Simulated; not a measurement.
Run report: ZrS2, single-point calculation

- system: ZrS2 (9 atoms in the cell)
- method: DFT, PBE, plane waves, PAW

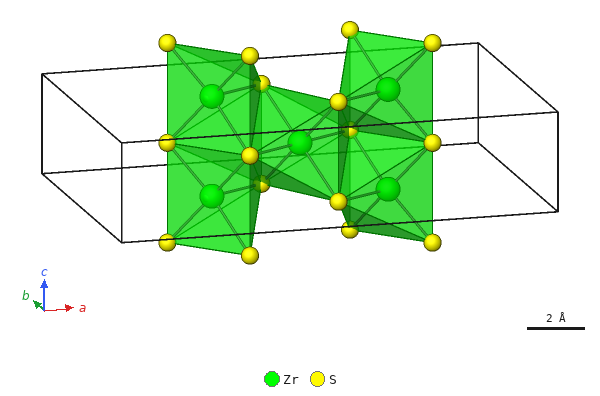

The structure as given in the input (polyhedral view of the cell of the calculation, with the vacuum cut short, seen slightly off an axis; polyhedra are completed across the faces of the cell).

Input file
```yaml
crystal:
  lattice:
    - [17.5, 0.0, 0.0]
    - [0.0, 12.2, 0.0]
    - [0.0, 0.0, 3.6231716809]
  atoms:
    - { symbol: ZRx, position: [0.3220362903, 0.5309771936, 1.0] }
    - { symbol: Zr, position: [0.5, 0.5, 0.5] }
    - { symbol: Zr, position: [0.6779637097, 0.4690228064, 1.0] }
    - { symbol: S, position: [0.2439327388, 0.6054084306, 0.5], spin: 1.0 }
    - { symbol: S, position: [0.4454713987, 0.6306533471, 0.0] }
    - { symbol: S, position: [0.6255185157, 0.6051303327, 0.5] }
    - { symbol: S, position: [0.3744814843, 0.3948696673, 0.5] }
    - { symbol: S, position: [0.5545286013, 0.3693466529, 0.0] }
    - { symbol: S, position: [0.7560672612, 0.3945915694, 0.5], spin: 1.0 }
basis:
  ecutwfc: 420
kpoints:
  mp_grid: { grid: [1, 1, 15] }
hamiltonian:
  xc: pbe
scf:
  occupations: { method: gaussian, width: 0.05 }
  max_iter: 100
output:
  forces: true
  eigenvalues: true
  stress: true
magnetization:
  spin_polarized: true
```

Run on 4 threads of Arm Neoverse V1, 24 GiB of memory available, shared host.

Launch command:
```bash
dft run input.yaml --threads 4 --pin off --max-ram 11264MiB --backend cpu --events-out ev --progress --plain --runs-dir out
```

What the program printed
```
Error: YAML parse error: error: line 7 column 17: `ZRx` is not an element symbol (H … Og, case-exact)
 --> <input>:7:17
  |
5 |     - [0.0, 0.0, 3.6231716809]
6 |   atoms:
7 |     - { symbol: ZRx, position: [0.3220362903, 0.5309771936, 1.0] }
  |                 ^ `ZRx` is not an element symbol (H … Og, case-exact)
8 |     - { symbol: Zr, position: [0.5, 0.5, 0.5] }
9 |     - { symbol: Zr, position: [0.6779637097, 0.4690228064, 1.0] }
  |
```

Outcome

| quantity | value |
| --- | --- |
| outcome | refused by the program |

What went wrong

This input holds a deliberate fault: an unknown element (`crystal.atoms[0].symbol`). The program refused the input: “YAML parse error: error: line 7 column 17: `ZRx` is not an element symbol (H … Og, case-exact) --> <input>:7:17 | 5 | - [0.0, 0.0, 3.6231716809] 6 | atoms: 7 | - { symbol: ZRx, position: [0.3220362903, 0.5309771936, 1.0] } | ^ `ZRx` is not an element symbol (H … Og, case-exact) 8 | - { symbol: Zr, position: [0.5, 0.5, …”

Cost: the run behind this (9 atoms in its input) lasted 0.02 s of wall time on 4 threads of Arm Neoverse V1. The machine was shared, so the time is rough. The program was a development build.
